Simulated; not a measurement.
# What other settings do to the phonons of (BaO)1(AgCl)3 [001] superlattice, started as rocksalt type

Wanted: the effect of changed and faulty phonon settings on (BaO)1(AgCl)3 [001] superlattice, started as rocksalt type.

Main program and level: unnamed code; DFT PBE, scalar-relativistic, plane waves, PAW.

The structure was built from a prototype and need not be the compound's stable phase.

### 1. The structure

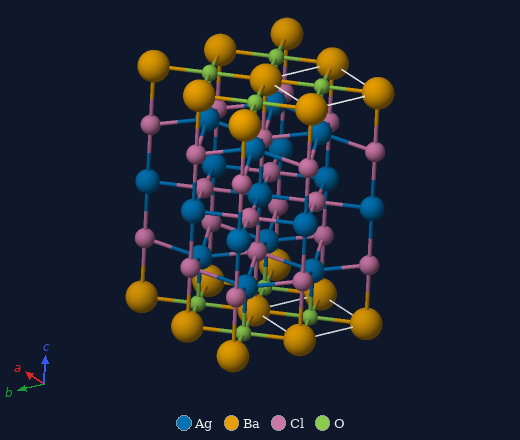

Start, viewed from a free direction; silver blue, barium orange, chlorine pink, oxygen green. 2×2×1 cells are drawn. Some periodic images of atoms are drawn too.

### 2. Modes at Γ

The cell comes from relaxations at this level that are not shown. The zone centre is the only wavevector solved here; it holds the modes that light can see, as far as symmetry allows. No field response is asked, since the mesh shows no gap.

input.yaml

```yaml
crystal:
  lattice:
    - [2.7248491499, 2.7248491499, 0.0]
    - [-2.7248491499, 2.7248491499, 0.0]
    - [0.0, 0.0, 12.1064944002]
  atoms:
    - { symbol: Ag, position: [0.5, 0.5, 0.2004095299] }
    - { symbol: Ag, position: [0.0, 0.0, 0.5] }
    - { symbol: Ag, position: [0.5, 0.5, 0.7995904701] }
    - { symbol: Ba, position: [0.0, 0.0, 0.0] }
    - { symbol: Cl, position: [0.0, 0.0, 0.2545873793] }
    - { symbol: Cl, position: [0.5, 0.5, 0.5] }
    - { symbol: Cl, position: [0.0, 0.0, 0.7454126207] }
    - { symbol: O, position: [0.5, 0.5, 0.0] }
kpoints:
  mp_grid: { grid: [8, 8, 4] }
hamiltonian:
  xc: pbe
scf:
  occupations: { method: methfessel_paxton, width: 0.15 }
output:
  eigenvalues: true
phonons:
  method: dfpt
```

Launch:

```sh
$ dft run input.yaml --threads 8 --pin off --max-ram 14336MiB --backend cpu --events-out ev --progress --plain --runs-dir out
```

Numbers of over 12 decimals in the logs are rounded to 6 here.

Output:

```text
zone centre: on kpoints.mp_grid the ground state, and the responses unless they are solved on pairs of k-points, stand on 63 of the mesh's 256 k-points, reduced under 4 symmetry operations, with k and −k counted as one. Each operation leaves every solved displacement unchanged or reverses it
Engine: dft, aarch64-unknown-linux-gnu
Pseudopotentials: kind: paw
Pseudopotential: Ag, paw, valence charge 19, recommended cutoff 420 eV (normal), Ag.paw
Pseudopotential: Ba, paw, valence charge 10, recommended cutoff 420 eV (normal), Ba.paw
Pseudopotential: Cl, paw, valence charge 7, recommended cutoff 420 eV (normal), Cl.paw
Pseudopotential: O, paw, valence charge 6, recommended cutoff 420 eV (normal), O.paw
Functional definition: PBE
  parameter kappa = 0.804
  parameter beta = 0.066725
  exchange = pbe_x(kappa = kappa, mu = beta*pi^2/3)
  correlation = pbe_c(beta = beta)
Crystal: 8 atoms, lattice volume = 179.777 Å³
Basis set: ecut = 420 eV, 3521 PW (Γ), exchange–correlation on 54×54×162 points (8 copies of the dense FFT grid, shifted against one another)
Bands: 57, of which v1, the nominal top of the filled ones, is band 47 counted from 1 (46 counted from 0)
Symmetry: 16 space group operations
k-points: 63 of 256 (irreducible under 4 space group operations, time reversal used)
Non-local potential: Ag, projectors of the file, l = 0: 3, l = 1: 2, l = 2: 2, l = 3: 1
Non-local potential: Ba, projectors of the file, l = 0: 3, l = 1: 2, l = 2: 2, l = 3: 2
Non-local potential: Cl, projectors of the file, l = 0: 2, l = 1: 2, l = 2: 2
Non-local potential: O, projectors of the file, l = 0: 2, l = 1: 2, l = 2: 1
PAW form: soft (Blöchl's): semilocal exchange-correlation on the pseudo side does not see the compensation charge
PAW one-centre angular grid: Ag, 590 points (default); XC on 64 Gauss nodes
PAW one-centre angular grid: Ba, 194 points (default); XC on 64 Gauss nodes
PAW one-centre angular grid: Cl, 110 points (default); XC on 64 Gauss nodes
PAW one-centre angular grid: O, 110 points (default); XC on 64 Gauss nodes
Initial density: superposition of atomic densities (neutral atoms: chi_scale 0, normalization atom), corrected by the library's trained network
Initial wavefunctions: pseudopotential atomic-orbital guess
Functional: x = pbe(κ = 0.804, μ = 0.219515), c = pbe(β = 0.066725)
SCF iter   1: F=—  HF=-32532.320573 eV  |F-HF|=—  |Δ(HF+E_count)|=         —  Δρ=2.43e-3  dr2=5.58e-2  ethr=1.77e-3  ⟨swp⟩=8.4  Hψ=15558  notcnv=0  defer=3
preconditioner: auto → Resta (q_TF=auto, 2.449 Å⁻¹)  ε∞=6.2  [insulator: Δε(μ)=0.371 eV  Ē_g=9.983 eV  σ=0.150 eV  W_gap=1.02  n_scr=48 (ndim 8)  ℏωp=22.8 eV  f_vac=0.045  D(μ)=0.08/eV (n_scr^D=0)  ε∞_Penn≈6.2]
SCF iter   2: F=—  HF=-32532.311641 eV  |F-HF|=—  |Δ(HF+E_count)|=   8.93e-3  S|Δr|=    0.00e0  Δρ=1.59e-3  dr2=2.06e-2  ethr=5.94e-5  ⟨swp⟩=2.1  Hψ=5203  notcnv=0  defer=2
SCF iter   3: F=—  HF=-32532.307866 eV  |F-HF|=—  |Δ(HF+E_count)|=   3.78e-3  S|Δr|=    0.00e0  Δρ=2.41e-3  dr2=1.27e-2  ethr=2.19e-5  ⟨swp⟩=2.0  Hψ=5657  notcnv=0  defer=2
SCF iter   4: F=—  HF=-32532.305086 eV  |F-HF|=—  |Δ(HF+E_count)|=   2.78e-3  S|Δr|=    0.00e0  Δρ=4.76e-4  dr2=1.21e-3  ethr=1.35e-5  ⟨swp⟩=2.0  Hψ=6173  notcnv=0  defer=14
SCF iter   5: F=—  HF=-32532.304722 eV  |F-HF|=—  |Δ(HF+E_count)|=   3.64e-4  S|Δr|=    0.00e0  Δρ=2.30e-4  dr2=1.14e-4  ethr=1.29e-6  ⟨swp⟩=2.0  Hψ=6379  notcnv=0  defer=25
SCF iter   6: F=—  HF=-32532.304726 eV  |F-HF|=—  |Δ(HF+E_count)|=   4.29e-6  S|Δr|=    0.00e0  Δρ=8.20e-5  dr2=1.50e-5  ethr=1.21e-7  ⟨swp⟩=2.0  Hψ=5318  notcnv=0  defer=27
SCF iter   7: F=—  HF=-32532.304733 eV  |F-HF|=—  |Δ(HF+E_count)|=   6.39e-6  S|Δr|=    0.00e0  Δρ=3.83e-5  dr2=2.60e-6  ethr=1.60e-8  ⟨swp⟩=2.1  Hψ=6135  notcnv=0  defer=27
SCF iter   8: F=—  HF=-32532.304746 eV  |F-HF|=—  |Δ(HF+E_count)|=   1.38e-5  S|Δr|=    0.00e0  Δρ=9.65e-6  dr2=1.74e-7  ethr=2.76e-9  ⟨swp⟩=2.0  Hψ=6196  notcnv=0  defer=27
SCF iter   9: F=—  HF=-32532.304747 eV  |F-HF|=—  |Δ(HF+E_count)|=   1.61e-7  S|Δr|=    0.00e0  Δρ=2.72e-6  dr2=2.10e-8  ethr=1.85e-10  ⟨swp⟩=2.0  Hψ=6210  notcnv=0  defer=27
SCF iter  10: F=—  HF=-32532.304747 eV  |F-HF|=—  |Δ(HF+E_count)|=   1.06e-8  S|Δr|=    0.00e0  Δρ=1.18e-6  dr2=2.29e-9  ethr=2.23e-11  ⟨swp⟩=2.0  Hψ=5998  notcnv=0  defer=27
SCF iter  11: F=—  HF=-32532.304747 eV  |F-HF|=—  |Δ(HF+E_count)|=  3.82e-10  S|Δr|=    0.00e0  Δρ=3.88e-7  dr2=3.70e-10  ethr=2.44e-12  ⟨swp⟩=2.0  Hψ=6222  notcnv=0  defer=27
SCF iter  12: F=—  HF=-32532.304747 eV  |F-HF|=—  |Δ(HF+E_count)|=  3.27e-11  S|Δr|=    0.00e0  Δρ=1.68e-7  dr2=6.24e-11  ethr=1.00e-12  ⟨swp⟩=2.1  Hψ=5466  notcnv=0  defer=27
SCF iter  13: F=-32532.304747 eV  HF=-32532.304747 eV  |F-HF|=0.00e0  |Δ(HF+E_count)|=  3.64e-12  S|Δr|=    0.00e0  Δρ=2.86e-8  dr2=2.40e-12  ethr=1.00e-12  ⟨swp⟩=12.8  Hψ=22323  notcnv=0
SCF 1 converged in 13 iterations: F = -32532.304747 eV  dr2 = 2.40e-12
  greatest PAW one-centre occupation: 1.000 electrons in one spin orbital (limit 2), on the Ag atom at site 2 (counted from 0), in its partial waves of l = 0
DFPT response loops at Γ: preconditioner auto → Kerker (q_TF=auto, 2.449 Å⁻¹) (partly filled bands, converged f_vac=0.044); β = 1.00, the filter's whole step (`scf.mixing.beta` (0.50) is not read by the response loops under this deck's `scf.mixing.preconditioner`; to damp them name `kerker` or `kerker_dos`, under which they read `scf.mixing.beta`, and type it under 1.00, their step now; both keys bind the ground state too); Broyden in place of MSR1
SCF converged after 13 iterations
Stability not checked: this state was not tested for a lower state beside it, because cold or Methfessel-Paxton smearing, or corrected tetrahedra, fill the levels in a way that the test cannot read (fill_not_monotonic; see scf.lower_state_search)
Free energy (F): -32532.304747 eV
Harris-Foulkes:  -32532.304747 eV  (|F-HF|=0.00e0)
Internal energy: -32532.304309 eV  (E = F + TS)
E sigma→0 (E₀):  -32532.304637 eV
Entropy (-TS):   -0.000438 eV (-0.055 meV/atom)
Fermi energy:    8.427371 eV
Step filling:    the computed levels leave a gap of 0.0156 eV = 0.1 smearing widths at the electron count; against every level under it full and every level over it empty, smearing changes F+E_penalty+E_count by -0.302 meV and its σ→0 estimate by -0.193 meV
--- Per-component energies (eV) ---
  E_band       = -1162.420735
  E_kinetic    = 2409.735219
  E_local      = -10963.865687  (includes V_loc(G=0)·N_el)
  E_nonlocal   = 441.842355
  E_hartree    = 4777.189346
  E_xc         = -1113.188555
  E_vxc        = -1293.983113  (∫ρ·V_xc dr)
  E_paw        = -19076.777016  (= ΣΔE_a)
  E_vpaw       = -1310.531780  (= ΣTr[D̂ρ^β])
  E_aug_tail   = 0.003570  (compensation charges beyond the density's cutoff)
  E_ewald      = -9007.243541
  E_smearing   = -0.000438  (= −TS)
  E_closure    = 0.000000  (closes the sum)
  Σ components = -32532.304747   (vs F -32532.304747, Δ=0.00e0)
--- Band table (eV; the first three rows and the last of 63) ---
  k-point 0: bands = [... 43 lower, 6.1653, 6.5869, 6.8479, 6.8479, 8.3642, 9.9714, 10.3178, 10.5093, ... 6 higher]
  k-point 1: bands = [... 43 lower, 6.0870, 6.6402, 6.8480, 6.8480, 8.5325, 9.7065, 10.4371, 10.5093, ... 6 higher]
  k-point 2: bands = [... 43 lower, 6.0225, 6.6776, 6.8480, 6.8480, 8.7777, 9.4093, 10.5093, 10.5186, ... 6 higher]
  k-point 62: bands = [... 43 lower, 6.3997, 6.4011, 7.1107, 7.1107, 9.8467, 10.4006, 10.9671, 11.2702, ... 6 higher]
--- Phonons (Γ-DFPT): 12 representative perturbations + reference, on 63 of 256 k-points (Σ response iterations 44) ---
  k mesh reduced under 4 symmetry operations, with k and −k counted as one. Each operation leaves every solved displacement unchanged or reverses it
  ASR residual: 7.901e-5 → 0.000e0 eV/Å²; symmetrization residual: 2.303e-6 eV/Å²
  ASR residual per site (eV/Å²): 5.91e-5 1.74e-5 5.91e-5 7.57e-6 2.43e-5 7.90e-5 2.43e-5 7.72e-5
  Γ frequencies (cm⁻¹): 0.00 0.00 0.00 22.07 24.34 24.34 41.28 41.28 52.89 57.62 57.62 68.22 83.31 94.00 94.00 98.25 98.25 136.09 136.09 176.73 176.73 176.89 178.81 292.96
  non-analytic LO–TO correction: not included (Born effective charges unavailable; polar crystals: no LO–TO splitting at Γ)
```

Run time: 1.9 min. Hardware: 8 threads of Arm Neoverse V2, shared host; peak memory 2.4 GiB; 15 min of CPU time.

This step gave:

| Quantity | Value |
| --- | --- |
| volume per atom | 22.47 Å³ |
| gap on the k-mesh | 0 eV |
| sum-rule residual before enforcement | 7.90e-5 eV/Å² |
| point group | 4/mmm |
| highest optical mode at the zone centre (no LO-TO term) | 293.0 cm⁻¹ |
| lowest optical zone-centre mode | 22.07 cm⁻¹ |

Patterns of degenerate modes are one choice out of their space. Modes at Γ, with each element's share of the kinetic energy:

```tsv
mode	frequency (cm⁻¹)	symmetry	Ag %	Ba %	Cl %	O %
1	0.0	acoustic	55	24	18	3
2	0.0	acoustic	55	24	18	3
3	0.0	acoustic	55	24	18	3
4	22.1	A2u	44	1	55	0
5	24.3	Eu	73	11	15	1
6	24.3	Eu	73	11	15	1
7	41.3	Eg	83	0	17	0
8	41.3	Eg	83	0	17	0
9	52.9	A2u	75	13	10	2
10	57.6	Eu	31	60	6	2
11	57.6	Eu	31	60	6	2
12	68.2	A1g	98	0	2	0
13	83.3	A2u	25	37	38	0
14	94.0	Eu	22	0	76	2
15	94.0	Eu	22	0	76	2
16	98.2	Eg	17	0	83	0
17	98.2	Eg	17	0	83	0
18	136.1	Eu	18	0	82	0
19	136.1	Eu	18	0	82	0
20	176.7	Eu	0	5	3	93
21	176.7	Eu	0	5	3	93
22	176.9	A1g	2	0	98	0
23	178.8	A2u	0	22	77	0
24	293.0	A2u	1	4	1	95
```

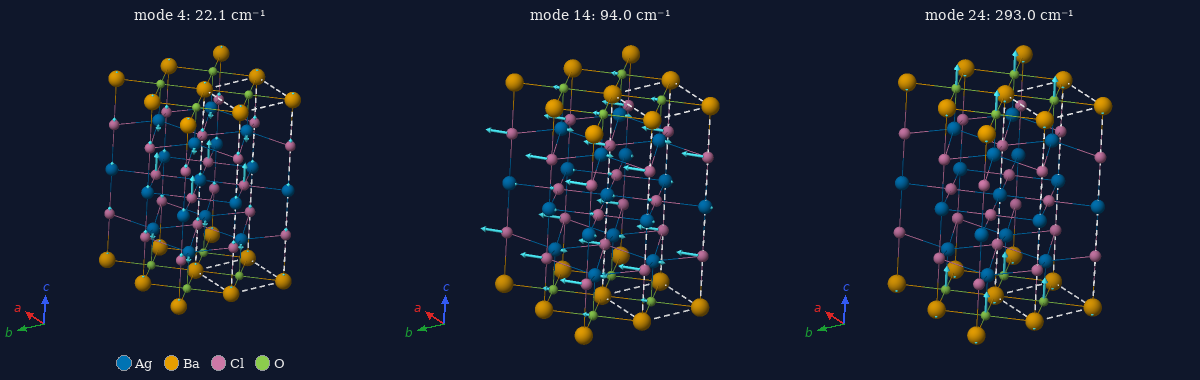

Displacement patterns of modes 4, 14 and 24 at Γ; arrows are exaggerated. 2×2×1 cells are drawn. Some periodic images of atoms are drawn too.

Before it was imposed, the acoustic sum rule was missed by 7.9e-5 eV/Å². Small misses are needed for a sound result but don't prove that mesh and cutoff are converged. The lowest optical mode is real, 22.1 cm⁻¹.

### 3. Test: SCF threshold 0.001 eV

The change under test: SCF threshold 0.001 eV. Left out, the threshold of a response run is 1e-10 eV or tighter, since second derivatives need a tighter ground state than energies do; the typed value is looser. Against the base run the input also has a 2×2×1 q mesh and a cap on SCF iterations.

Edit input.yaml of step 2 so:

```diff
@@ -20,2 +20,4 @@
   occupations: { method: methfessel_paxton, width: 0.15 }
+  max_iter: 80
+  convergence: { dr2_threshold: 0.001 }
 output:
@@ -24 +26,9 @@
   method: dfpt
+  qmesh: [2, 2, 1]
+  temperatures: { t_max: 1000, t_step: 50 }
+  qpath:
+    path:
+      - [[0.0, 0.0, 0.0], [0.0, 0.5, 0.0], [0.5, 0.5, 0.0], [0.0, 0.0, 0.0], [0.0, 0.0, 0.5], [0.0, 0.5, 0.5], [0.5, 0.5, 0.5], [0.0, 0.0, 0.5]]
+      - [[0.0, 0.5, 0.0], [0.0, 0.5, 0.5]]
+      - [[0.5, 0.5, 0.0], [0.5, 0.5, 0.5]]
+    npoints: 10
```

Output:

```text
Engine: dft, aarch64-unknown-linux-gnu
Pseudopotentials: kind: paw
Pseudopotential: Ag, paw, valence charge 19, recommended cutoff 420 eV (normal), Ag.paw
Pseudopotential: Ba, paw, valence charge 10, recommended cutoff 420 eV (normal), Ba.paw
Pseudopotential: Cl, paw, valence charge 7, recommended cutoff 420 eV (normal), Cl.paw
Pseudopotential: O, paw, valence charge 6, recommended cutoff 420 eV (normal), O.paw
Functional definition: PBE
  parameter kappa = 0.804
  parameter beta = 0.066725
  exchange = pbe_x(kappa = kappa, mu = beta*pi^2/3)
  correlation = pbe_c(beta = beta)
Crystal: 8 atoms, lattice volume = 179.777 Å³
Basis set: ecut = 420 eV, 3521 PW (Γ), exchange–correlation on 54×54×162 points (8 copies of the dense FFT grid, shifted against one another)
Bands: 57, of which v1, the nominal top of the filled ones, is band 47 counted from 1 (46 counted from 0)
Symmetry: 16 space group operations
k-points: 45 of 256
Non-local potential: Ag, projectors of the file, l = 0: 3, l = 1: 2, l = 2: 2, l = 3: 1
Non-local potential: Ba, projectors of the file, l = 0: 3, l = 1: 2, l = 2: 2, l = 3: 2
Non-local potential: Cl, projectors of the file, l = 0: 2, l = 1: 2, l = 2: 2
Non-local potential: O, projectors of the file, l = 0: 2, l = 1: 2, l = 2: 1
PAW form: soft (Blöchl's): semilocal exchange-correlation on the pseudo side does not see the compensation charge
PAW one-centre angular grid: Ag, 590 points (default); XC on 64 Gauss nodes
PAW one-centre angular grid: Ba, 194 points (default); XC on 64 Gauss nodes
PAW one-centre angular grid: Cl, 110 points (default); XC on 64 Gauss nodes
PAW one-centre angular grid: O, 110 points (default); XC on 64 Gauss nodes
Initial density: superposition of atomic densities (neutral atoms: chi_scale 0, normalization atom), corrected by the library's trained network
Initial wavefunctions: pseudopotential atomic-orbital guess
Functional: x = pbe(κ = 0.804, μ = 0.219515), c = pbe(β = 0.066725)
SCF iter   1: F=—  HF=-32532.320608 eV  |F-HF|=—  |Δ(HF+E_count)|=         —  Δρ=2.43e-3  dr2=5.58e-2  ethr=1.77e-3  ⟨swp⟩=8.5  Hψ=11168  notcnv=0  defer=3
preconditioner: auto → Resta (q_TF=auto, 2.449 Å⁻¹)  ε∞=6.2  [insulator: Δε(μ)=0.371 eV  Ē_g=9.983 eV  σ=0.150 eV  W_gap=1.02  n_scr=48 (ndim 8)  ℏωp=22.8 eV  f_vac=0.045  D(μ)=0.08/eV (n_scr^D=0)  ε∞_Penn≈6.2]
SCF iter   2: F=—  HF=-32532.311654 eV  |F-HF|=—  |Δ(HF+E_count)|=   8.95e-3  S|Δr|=    0.00e0  Δρ=1.58e-3  dr2=2.06e-2  ethr=5.94e-5  ⟨swp⟩=2.1  Hψ=3791  notcnv=0  defer=2
SCF iter   3: F=—  HF=-32532.307864 eV  |F-HF|=—  |Δ(HF+E_count)|=   3.79e-3  S|Δr|=    0.00e0  Δρ=2.41e-3  dr2=1.26e-2  ethr=2.19e-5  ⟨swp⟩=2.0  Hψ=4046  notcnv=0  defer=2
SCF iter   4: F=—  HF=-32532.305099 eV  |F-HF|=—  |Δ(HF+E_count)|=   2.77e-3  S|Δr|=    0.00e0  Δρ=4.73e-4  dr2=1.21e-3  ethr=1.35e-5  ⟨swp⟩=2.0  Hψ=4443  notcnv=0  defer=11
SCF iter   5: F=—  HF=-32532.304736 eV  |F-HF|=—  |Δ(HF+E_count)|=   3.63e-4  S|Δr|=    0.00e0  Δρ=2.29e-4  dr2=1.13e-4  ethr=1.28e-6  ⟨swp⟩=2.0  Hψ=4505  notcnv=0  defer=17
SCF iter   6: F=-32532.304741 eV  HF=-32532.304740 eV  |F-HF|=9.16e-7  |Δ(HF+E_count)|=   4.10e-6  S|Δr|=    0.00e0  Δρ=8.10e-5  dr2=1.45e-5  ethr=1.20e-7  ⟨swp⟩=16.9  Hψ=25566  notcnv=0
SCF 1 converged in 6 iterations: F = -32532.304741 eV  dr2 = 1.45e-5
  Residual-converged pass: ⟨swp⟩=1.1  Hψ=2749  notcnv=0  max |occ|·‖R‖ = 7.0e-9 eV (tolerance 1.0e-8 eV)  dr2=1.45e-5  dr2_onsite=6.18e-7  max |Δocc| = 7.1e-12
[...]
NSCF: frozen V_eff on 45 k-points
WARN: eigensolver did not converge (k=2): 1 band(s) unlocked after 20 sweeps at ethr=3.12e-12 eV (storage-precision floor; scheduled 1.00e-12 eV) (lowest unlocked band 56, counted from 0; max residual 1.44e-5 eV among the unlocked bands, 1.44e-5 eV over every band; other slots of this pass that fall short are told together in one closing line; warning suppressed until the next SCF loop or pass starts)
WARN: eigensolver did not converge in 7 slots of this pass, the one above among them; of largest residual over every band (k=43): 1 band(s) unlocked (lowest unlocked band 56, counted from 0; max residual 1.92e-4 eV among the unlocked bands, 1.92e-4 eV over every band); of lowest unlocked band (k=2): band 56
NSCF: frozen V_eff on 63 k-points
DFPT response loops at q = (0, 0, 0) (fractional): preconditioner auto → Kerker (q_TF=auto, 2.449 Å⁻¹) (partly filled bands, converged f_vac=0.043); β = 1.00, the filter's whole step (`scf.mixing.beta` (0.50) is not read by the response loops under this deck's `scf.mixing.preconditioner`; to damp them name `kerker` or `kerker_dos`, under which they read `scf.mixing.beta`, and type it under 1.00, their step now; both keys bind the ground state too); Broyden in place of MSR1
NSCF: frozen V_eff on 204 k-points
DFPT response loops at q = (0, -0.5, 0) (fractional): mixed as the last ones told, above
NSCF: frozen V_eff on 126 k-points
DFPT response loops at q = (-0.5, -0.5, 0) (fractional): mixed as the last ones told, above
```

Wall time 4.6 min (8 threads); peak memory 3 GiB.

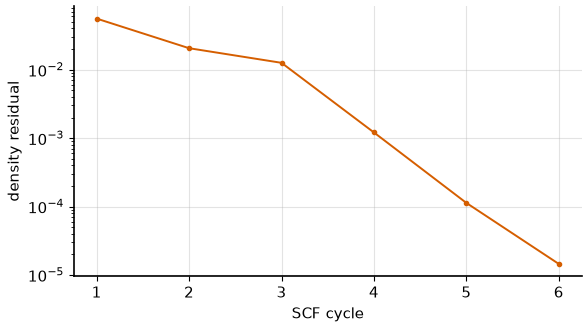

Residual by cycle in this run.

The run was cut off at its time limit.

After 6 cycles the residual stands at 1.5e-5.

The program's message: “Warning: RAYON”

The fault put into the input: an SCF threshold too loose for phonons.

(Continued in part 2 of 2.)

[Logs are printed without paths, hosts, clocks, repeated set-up lines and the standing remarks that a program may print on its own settings, such as how far it seeks lower states.]

[Hosts, paths, dates, database ids (printed as entryN), source tags and the programs' standing remarks are cut or masked in the printed files.]
